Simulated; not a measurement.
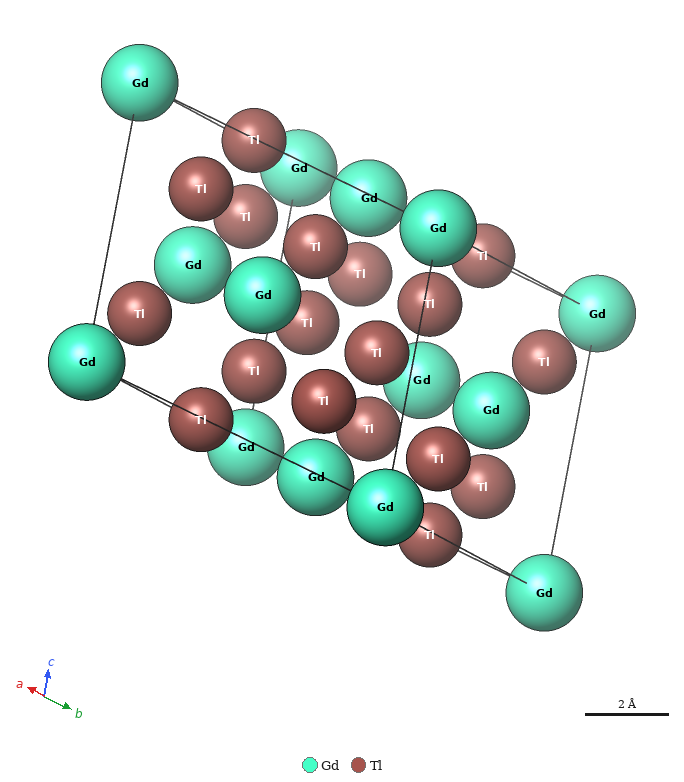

The structure (spheres-only view of the cell of the calculation, seen at an oblique angle). An atom can appear more than once, as a periodic image.

**Single-point calculation of GdTl$_{3}$ (part 1 of 2)**

The run: single-point calculation of GdTl$_{3}$ (Pm-3m, 16 atoms in the cell). Method and program: DFT, r2SCAN, plane waves, PAW, spin-polarised.

The structure was built on a prototype by a generator; it need not be a known phase.

The input
```yaml
crystal:
  lattice:
    - [-4.7488507129, 4.7488507129, 4.7488507129]
    - [4.7488507129, -4.7488507129, 4.7488507129]
    - [4.7488507129, 4.7488507129, -4.7488507129]
  atoms:
    - { symbol: Gd, position: [0.5, 0.0, 0.5], spin: 7.88 }
    - { symbol: Gd, position: [0.0, 0.5, 0.5], spin: 7.88 }
    - { symbol: Gd, position: [0.0, 0.0, 0.0], spin: 7.88 }
    - { symbol: Gd, position: [0.5, 0.5, 0.0], spin: 7.88 }
    - { symbol: Tl, position: [0.5, 0.75, 0.75] }
    - { symbol: Tl, position: [0.0, 0.25, 0.75] }
    - { symbol: Tl, position: [0.0, 0.75, 0.25] }
    - { symbol: Tl, position: [0.5, 0.25, 0.25] }
    - { symbol: Tl, position: [0.25, 0.25, 0.5] }
    - { symbol: Tl, position: [0.75, 0.75, 0.5] }
    - { symbol: Tl, position: [0.75, 0.25, 0.0] }
    - { symbol: Tl, position: [0.25, 0.75, 0.0] }
    - { symbol: Tl, position: [0.25, 0.5, 0.25] }
    - { symbol: Tl, position: [0.75, 0.0, 0.25] }
    - { symbol: Tl, position: [0.75, 0.5, 0.75] }
    - { symbol: Tl, position: [0.25, 0.0, 0.75] }
basis:
  ecutwfc: 500
  xc_grid: 3
kpoints:
  mp_grid: { grid: [3, 3, 3], shift: [0.0, 0.0, 0.0] }
hamiltonian:
  xc: r2scan
scf:
  occupations: { method: tetrahedron }
  lower_state_search: "off"
  convergence: { dr2_threshold: 0.0001 }
output:
  forces: true
  eigenvalues: true
  stress: true
magnetization:
  spin_polarized: true
```

Run as:
```bash
dft run input.yaml --threads 8 --pin off --max-ram 14336MiB --backend cpu --events-out ev --progress --plain --runs-dir out
```

The program's output
```
Warning: output.forces, output.stress, relax.cell or npt_langevin: where a Kohn–Sham band that disperses or a degenerate level is filled in part under the method tetrahedron, the forces or the stress that this run publishes need not agree with its energy (scf.occupations.method in the input reference, under Limitations); prefer a smearing scheme for the forces or the stress
Warning: scf.convergence.dr2_threshold = 1e-4 eV is looser than this run's default, which is 1e-7 eV or tighter. The error in the forces grows as the threshold's square root, so leave the key out unless less accurate forces are enough
Warning: output.stress: scf.convergence.dr2_threshold = 1e-4 eV is looser than the 1.6e-9 eV advised for a printed stress (1e-10 eV for each atom of the cell: 16). What an SCF threshold leaves in a stress goes as its square root, and in the free energy as the threshold itself, and one threshold admits the most on a small cell: of the crystals measured, under no hybrid functional and no lock of the moments, on runs that ended without the residual-converged pass, on stresses that held no estimate of that error, the worst erred by over 100 MPa in a component at 1e-7 eV an atom and by under 5 at 1e-10. Set scf.convergence.dr2_threshold to 1.6e-9 eV or tighter. The threshold is an SCF's pass mark: one that does not reach it within its budget of iterations ends unconverged, or closes short of it on a stop that the run arms, and scf.convergence.dr2_threshold's page says what that costs each kind of run
band count auto-derived: 159 (N_el = 228.0; filled up to band 114; 156 by the electrons, moments and atoms)
Engine: dft, x86_64-unknown-linux-gnu
Pseudopotentials: kind: paw
Pseudopotential: Gd, paw, valence charge 18, recommended cutoff 500 eV (meta_gga), Gd.paw
Pseudopotential: Tl, paw, valence charge 13, recommended cutoff 500 eV (meta_gga), Tl.paw
Functional definition: r2SCAN
  parameter k0 = 0.174
  parameter k1 = 0.065
  parameter a1 = 4.9479
  exchange = r2scan_x(k0 = k0, k1 = k1, a1 = a1)
  correlation = r2scan_c
Crystal: 16 atoms, lattice volume = 428.376 Å³
Basis set: ecut = 500 eV, 10833 PW (Γ), exchange–correlation on 180×180×180 points (27 copies of the dense FFT grid, shifted against one another)
Bands: 159, of which v1, the nominal top of the filled ones, is band 114 counted from 1 (113 counted from 0)
Symmetry: 192 space group operations
Space group: Pm-3m (ITA 221), of the structure as read, at distance tolerance 7.5e-5 Å
Magnetic group: BNS 221.92 (UNI 1594), of the structure as read, at distance tolerance 7.5e-5 Å
k-points: 4 of 27
Non-local potential: Gd, projectors of the file, l = 0: 3, l = 1: 2, l = 2: 2, l = 3: 3
Non-local potential: Tl, projectors of the file, l = 0: 2, l = 1: 2, l = 2: 2, l = 3: 1
PAW form: soft (Blöchl's): semilocal exchange-correlation on the pseudo side does not see the compensation charge
PAW frozen core: Gd, regenerated for the run's functional (the file was generated under x = pbe(κ = 0.804, μ = 0.2195149727645171), c = pbe(β = 0.06672455060314922))
PAW frozen core: Tl, regenerated for the run's functional (the file was generated under x = pbe(κ = 0.804, μ = 0.2195149727645171), c = pbe(β = 0.06672455060314922))
PAW one-centre angular grid: Gd, 2702 points (default); XC on 224 Gauss nodes
PAW one-centre angular grid: Tl, 590 points (default); XC on 160 Gauss nodes
Initial density: superposition of atomic densities (chi_scale 0.1, normalization cell)
Starting moments: Σ|m| = 31.52 μB on 4 of 16 sites
Initial wavefunctions: pseudopotential atomic-orbital guess
Functional: x = r2scan, c = r2scan; τ floored in thin density (d = 2e-4 eV/Å³)
iter 1 solved again at ethr=2.42e-3 eV; its pass at ethr=3.10e-3 eV (dr2=5.52e0 eV) is discarded
SCF iter   1: F=—  HF=-174874.311547 eV  |F-HF|=—  |Δ(HF+E_count)|=         —  Δρ=1.50e-1 (↑1.17e-1 ↓1.50e-1)  dr2=5.53e0  dr2_τ=2.01e0  dr2_m=6.95e1  M=29.982 μB ∫|m|=31.220 μB  β_m=1.00  ethr=2.42e-3  ⟨swp⟩=1.5  Hψ=5991  notcnv=0
preconditioner: auto → Kerker (q_TF=auto, 2.456 Å⁻¹)  [metal: no gap  n_scr=86 (ndim 8)  ℏωp=26.6 eV  f_vac=0.000]
spin=Collinear: Kerker preconditioning applied to the charge; magnetization (m = ρ↑ − ρ↓) channel mixes plain (no charge-response kernel on spin).
SCF iter   2: F=—  HF=-174856.993718 eV  |F-HF|=—  |Δ(HF+E_count)|=    1.73e1  Δρ=2.09e-2 (↑9.92e-3 ↓2.09e-2)  dr2=1.74e0  dr2_τ=2.19e-1  dr2_m=6.52e-1  M=29.141 μB ∫|m|=29.921 μB  β_m=0.30  ethr=2.42e-3  ⟨swp⟩=3.5  Hψ=3330  notcnv=0  κ⁻¹=1.0e0(r=1)
SCF iter   3: F=—  HF=-174872.697484 eV  |F-HF|=—  |Δ(HF+E_count)|=    1.57e1  Δρ=1.52e-2 (↑8.28e-3 ↓1.52e-2)  dr2=7.41e-1  dr2_τ=1.48e-2  dr2_m=4.27e-1  M=29.262 μB ∫|m|=30.064 μB  β_m=0.30  ethr=7.61e-4  ⟨swp⟩=2.4  Hψ=2606  notcnv=0  defer=146  κ⁻¹=7.0e-2(r=2)
SCF iter   4: F=—  HF=-174882.602486 eV  |F-HF|=—  |Δ(HF+E_count)|=    9.91e0  Δρ=9.02e-3 (↑8.16e-3 ↓9.02e-3)  dr2=1.61e-1  dr2_τ=1.00e-2  dr2_m=2.58e-1  M=29.235 μB ∫|m|=30.004 μB  β_m=0.30  ethr=3.25e-4  ⟨swp⟩=2.5  Hψ=2338  notcnv=0  defer=146  κ⁻¹=4.5e-3(r=3)
SCF iter   5: F=—  HF=-174887.697617 eV  |F-HF|=—  |Δ(HF+E_count)|=    5.10e0  Δρ=7.33e-3 (↑7.33e-3 ↓5.06e-3)  dr2=2.73e-2  dr2_τ=5.85e-3  dr2_m=1.46e-1  M=29.202 μB ∫|m|=29.946 μB  β_m=0.30  ethr=7.05e-5  ⟨swp⟩=3.1  Hψ=2641  notcnv=0  defer=143  κ⁻¹=2.1e-4(r=4)
SCF iter   6: F=—  HF=-174890.123072 eV  |F-HF|=—  |Δ(HF+E_count)|=    2.43e0  Δρ=5.13e-3 (↑5.13e-3 ↓3.16e-3)  dr2=2.21e-2  dr2_τ=2.64e-3  dr2_m=6.50e-2  M=29.189 μB ∫|m|=29.903 μB  β_m=1.20  ethr=1.20e-5  ⟨swp⟩=2.6  Hψ=2427  notcnv=0  defer=198
Mixer restart at iter 6: flushing history
spin-set hold released at iteration 6 (site moments contracting): the magnetisation degrees of freedom join the quasi-Newton model from the next iteration; the mixer history was flushed
SCF iter   7: F=—  HF=-174891.003605 eV  |F-HF|=—  |Δ(HF+E_count)|=   8.81e-1  Δρ=1.26e-3 (↑5.92e-4 ↓1.26e-3)  dr2=8.05e-3  dr2_τ=3.03e-4  dr2_m=1.07e-3  M=29.140 μB ∫|m|=29.766 μB  β_m=1.20  ethr=9.67e-6  ⟨swp⟩=3.0  Hψ=2280  notcnv=0  defer=198  κ⁻¹=1.0e0(r=1)
SCF iter   8: F=—  HF=-174891.818360 eV  |F-HF|=—  |Δ(HF+E_count)|=   8.15e-1  Δρ=7.79e-4 (↑4.56e-4 ↓7.79e-4)  dr2=3.52e-3  dr2_τ=7.42e-4  dr2_m=4.01e-4  M=29.149 μB ∫|m|=29.753 μB  β_m=1.20  ethr=3.53e-6  ⟨swp⟩=2.8  Hψ=2488  notcnv=0  defer=198  κ⁻¹=2.3e-2(r=2)
SCF iter   9: F=—  HF=-174892.443942 eV  |F-HF|=—  |Δ(HF+E_count)|=   6.26e-1  Δρ=4.22e-4 (↑2.90e-4 ↓4.22e-4)  dr2=1.14e-3  dr2_τ=2.32e-4  dr2_m=1.99e-4  M=29.175 μB ∫|m|=29.777 μB  β_m=1.20  ethr=1.54e-6  ⟨swp⟩=3.2  Hψ=3161  notcnv=0  defer=198  κ⁻¹=6.3e-3(r=3)
SCF iter  10: F=—  HF=-174892.638006 eV  |F-HF|=—  |Δ(HF+E_count)|=   1.94e-1  Δρ=2.22e-4 (↑2.22e-4 ↓1.98e-4)  dr2=7.00e-4  dr2_τ=3.05e-5  dr2_m=2.15e-5  M=29.198 μB ∫|m|=29.817 μB  β_m=1.20  ethr=5.01e-7  ⟨swp⟩=3.5  Hψ=3227  notcnv=0  defer=198  κ⁻¹=3.3e-4(r=4)
SCF iter  11: F=—  HF=-174892.674559 eV  |F-HF|=—  |Δ(HF+E_count)|=   3.66e-2  Δρ=1.10e-4 (↑1.10e-4 ↓1.09e-4)  dr2=2.41e-4  dr2_τ=1.26e-5  dr2_m=3.38e-6  M=29.209 μB ∫|m|=29.835 μB  β_m=1.20  ethr=3.07e-7  ⟨swp⟩=3.0  Hψ=2291  notcnv=0  defer=198  κ⁻¹=2.0e-4(r=5)
SCF iter  12: F=—  HF=-174892.687785 eV  |F-HF|=—  |Δ(HF+E_count)|=   1.32e-2  Δρ=5.25e-5 (↑4.33e-5 ↓5.25e-5)  dr2=5.42e-5  dr2_τ=4.23e-7  dr2_m=6.34e-7  M=29.215 μB ∫|m|=29.842 μB  β_m=1.20  ethr=1.06e-7  ⟨swp⟩=3.2  Hψ=3193  notcnv=0  defer=198  κ⁻¹=1.0e-4(r=6)
SCF iter  13: F=—  HF=-174892.686222 eV  |F-HF|=—  |Δ(HF+E_count)|=   1.56e-3  Δρ=3.75e-5 (↑3.75e-5 ↓2.77e-5)  dr2=2.88e-5  dr2_τ=1.01e-6  dr2_m=4.46e-7  M=29.214 μB ∫|m|=29.838 μB  β_m=1.20  ethr=2.38e-8  ⟨swp⟩=7.8  Hψ=5188  notcnv=0  κ⁻¹=2.3e-5(r=7)
SCF iter  14: F=—  HF=-174892.687004 eV  |F-HF|=—  |Δ(HF+E_count)|=   7.83e-4  Δρ=2.60e-5 (↑2.30e-5 ↓2.60e-5)  dr2=7.36e-6  dr2_τ=1.06e-6  dr2_m=1.09e-6  M=29.213 μB ∫|m|=29.837 μB  β_m=1.20  ethr=1.26e-8  ⟨swp⟩=3.0  Hψ=3135  notcnv=0  κ⁻¹=6.1e-6(r=8)
SCF iter  15: F=—  HF=-174892.688085 eV  |F-HF|=—  |Δ(HF+E_count)|=   1.08e-3  Δρ=1.28e-5 (↑9.13e-6 ↓1.28e-5)  dr2=2.59e-6  dr2_τ=1.29e-7  dr2_m=5.56e-8  M=29.212 μB ∫|m|=29.836 μB  β_m=1.20  ethr=3.23e-9  ⟨swp⟩=3.5  Hψ=3711  notcnv=0  κ⁻¹=1.4e-4(r=8)
SCF iter  16: F=-174892.688130 eV  HF=-174892.688125 eV  |F-HF|=5.46e-6  |Δ(HF+E_count)|=   4.03e-5  Δρ=8.44e-6 (↑6.30e-6 ↓8.44e-6)  dr2=4.55e-7  dr2_τ=2.55e-8  dr2_m=1.36e-8  M=29.212 μB ∫|m|=29.836 μB  ethr=1.14e-9  ⟨swp⟩=3.0  Hψ=2861  notcnv=0
SCF 1 converged in 16 iterations: F = -174892.688130 eV  dr2 = 4.55e-7
  greatest PAW one-centre occupation: 0.991 electrons in one spin orbital (limit 2), on the Gd atom at site 3 (counted from 0), in its partial waves of l = 3
```

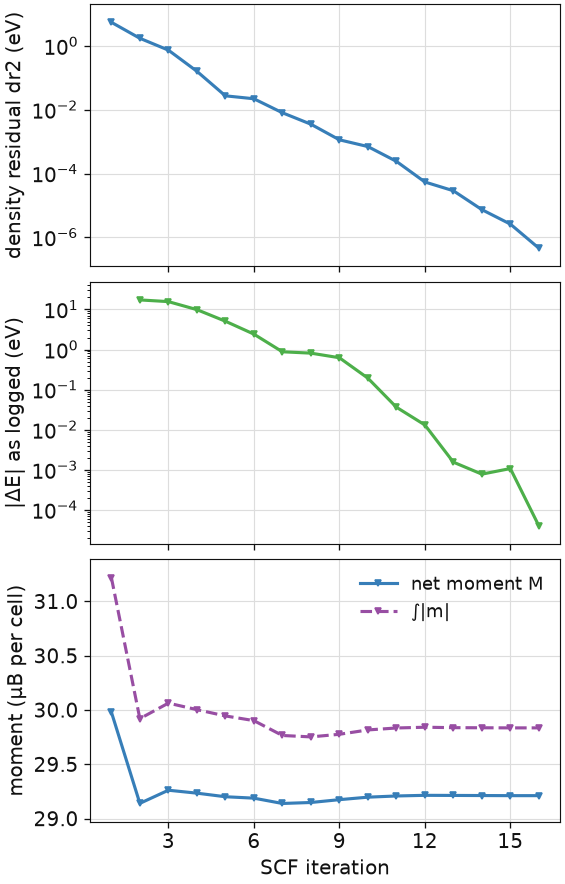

Convergence of the self-consistent field: density residual dr2, size of the energy change and magnetic moment against the SCF iteration. The residual falls at every step. The net moment goes from 30.0 to 29.2 μB per cell.

```
this state was not tested for a lower state beside it, because cold or Methfessel-Paxton smearing, or corrected tetrahedra, fill the levels in a way that the test cannot read (fill_not_monotonic; see scf.lower_state_search)
SCF converged after 16 iterations
Magnetization: 29.2121 μB (128.6060 up, 99.3940 down)
Absolute magnetization: 29.8350 μB (∫|ρ↑−ρ↓|, with the PAW one-centre terms)
Spin contamination: 0.1412 ħ² per cell (⟨S²⟩ above its minimum at these occupations)
Per-site moments (μB) at R_I (Å): [(7.201368242738889, 1.3851521235478412), (7.201368242738889, 1.3851521235478412), (7.201368242738889, 1.3851521235478412), (7.201368242738889, 1.3851521235478412), (-0.005804411707516972, 1.385152123547841), (-0.005804411707517088, 1.3851521235478412), (-0.005804411707517088, 1.3851521235478412), (-0.005804411707517088, 1.3851521235478412), (-0.00580441170751857, 1.3851521235478412), (-0.00580441170751857, 1.3851521235478412), (-0.00580441170751857, 1.3851521235478412), (-0.00580441170751857, 1.3851521235478412), (-0.005804411707517728, 1.3851521235478412), (-0.005804411707517728, 1.3851521235478412), (-0.005804411707517307, 1.385152123547841), (-0.005804411707517728, 1.3851521235478412)]
Free energy (F): -174892.688130 eV
Harris-Foulkes:  -174892.688125 eV  (|F-HF|=5.46e-6)
Internal energy: -174892.677937 eV  (E = F + TS)
E sigma→0 (E₀):  -174892.688130 eV
Entropy (-TS):   -0.010194 eV (-0.637 meV/atom)
Fermi energy:    12.470300 eV
--- Per-component energies (eV) ---
  E_band       = 122.192312
  E_kinetic    = 5642.160549
  E_local      = -17978.120717  (includes V_loc(G=0)·N_el)
  E_nonlocal   = 4942.543575
  E_hartree    = 7043.555241
  E_xc         = -3523.079595
  E_vxc        = -3013.489314  (∫ρ·V_xc dr)
  E_paw        = -148192.746214  (= ΣΔE_a)
  E_vpaw       = -3764.740401  (= ΣTr[D̂ρ^β])
  E_aug_tail   = 0.000206  (compensation charges beyond the density's cutoff)
  E_vtau       = 206.729476  (kinetic-family band-sum trace: ∫τ·v_τ [+ j·A + Jᵃ·Aᵃ] dr)
  E_ewald      = -22840.825413
  E_core_change = 13.834432  (= ΣΔE_core)
  E_smearing   = -0.010194  (= −TS)
  E_closure    = 0.000000  (closes the sum)
  Σ components = -174892.688130   (vs F -174892.688130, Δ=0.00e0)
```

Cost: the run behind this (16 atoms in its input) needed 15 s on 8 threads of AMD EPYC 7R43 (Zen 3), with a peak memory of 3.2 GiB. The host was shared, and the program was a development build.
